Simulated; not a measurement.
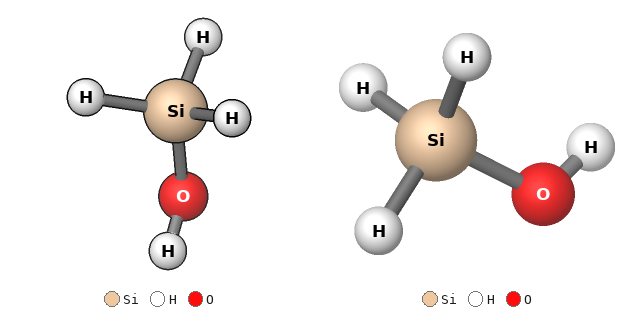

Both panels show the same species.

Computed geometry: PBE0-D4/def2-TZVP optimisation.

Count the atoms of each element.

H4OSi, 6 atoms: 4 hydrogen, 1 oxygen and 1 silicon.

How many atoms are distinct by symmetry?

5: 1 Si, 2 H, 1 H, 1 O, 1 H.

The parts below concern this one geometry. Atoms keep their numbers from picture to picture.

## Geometry

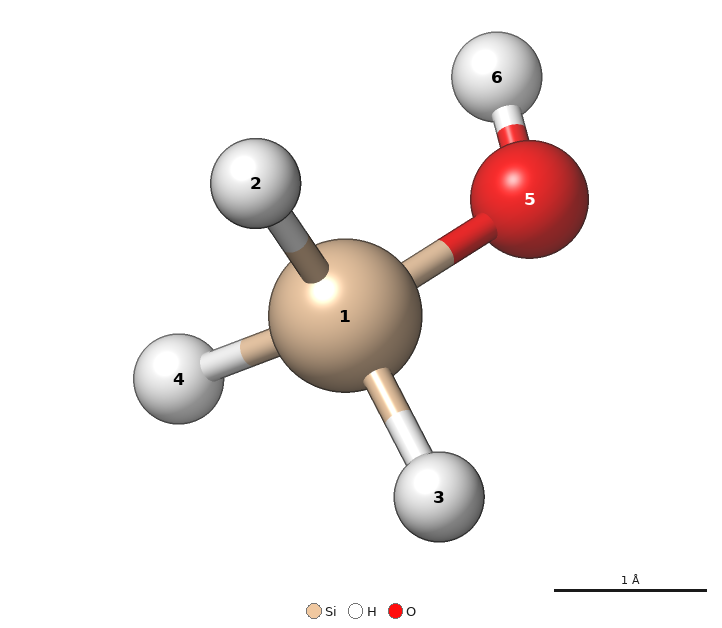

Estimate the angles H2–Si1–H4, H2–Si1–H3, H3–Si1–O5, H2–Si1–O5, Si1–O5–H6.

```tsv
angle	degrees
H2–Si1–H4	107.9
H2–Si1–H3	109.9
H3–Si1–O5	105.9
H2–Si1–O5	111.7
Si1–O5–H6	117.9
```

## Electronic properties

Properties computed with RKS PBE0-D4/def2-TZVPP.

Give the HOMO energy (Kohn–Sham orbital) at this level.

−8.73 eV.

Estimate the HOMO–LUMO gap.

8.77 eV.

## Vibrations

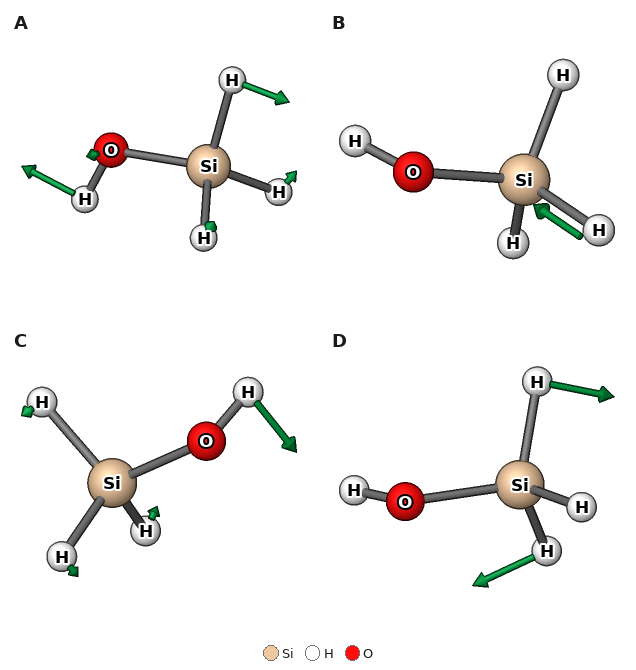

4 normal modes of one molecule or complex, as arrows. Harmonic vibrations computed with RKS PBE0-D4/def2-TZVP at a stationary point of the same level.

Match the panels to the wavenumbers 197 cm⁻¹, 719 cm⁻¹, 908 cm⁻¹, 2259 cm⁻¹.

A: 908 cm⁻¹
B: 2259 cm⁻¹, Si–H stretching
C: 197 cm⁻¹, a torsion or out-of-plane motion in which bond lengths and bond angles hardly change
D: 719 cm⁻¹, H–Si–O bending

## Dipole moment

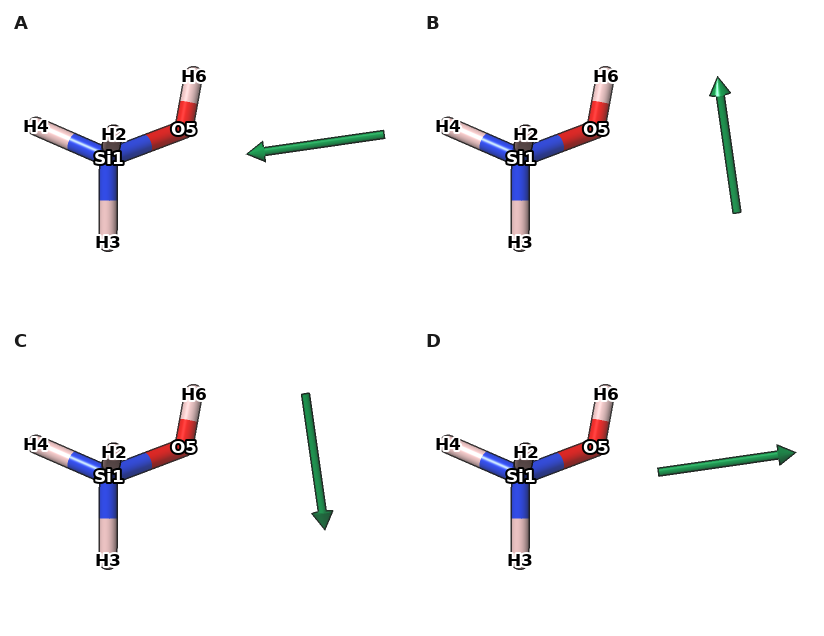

The same molecule four times, each with an arrow. Level of theory: RKS PBE0-D4/def2-TZVP.

Which arrow points along the dipole moment, from the negative to the positive end?

B. The dipole moment is 1.36 D; it points from the side of H3 to the side of H6 (the outermost atoms at the two ends).

Wall time of the runs with 6 atoms in the input: PBE0-D4/def2-TZVPP, 0.7 s; PBE0-D4/def2-TZVP relaxation, 4.6 s; PBE0-D4/def2-TZVP vibrational analysis, 19 s. They ran on 2 threads (processor not recorded). The times give a sense of scale, and aren't a controlled comparison. The program was a development build.
